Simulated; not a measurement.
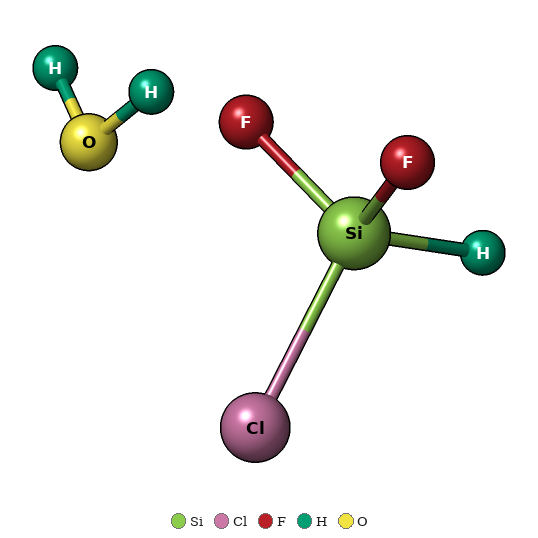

Sticks follow a distance rule. Harmonic vibrations computed with RKS PBE0-D4/def2-TZVP at a stationary point of the same level.

Minimum or transition state?

Answer. A minimum: no imaginary frequency, and the lowest mode lies at 62 cm⁻¹.

How many vibrational modes are there, and where do they lie?

Answer. 18 modes: 62, 77, 94, 105, 192, 201, 255, 268, 367, 582, 839, 842, 896, 974, 1627, 2324, 3844, 3951 cm⁻¹.

Run time: the PBE0-D4/def2-TZVP vibrational analysis behind this (8 atoms in its input) took 98 s of wall time on 4 threads of Arm Neoverse V1. The host was shared, so the time is rough. The program was a development build.
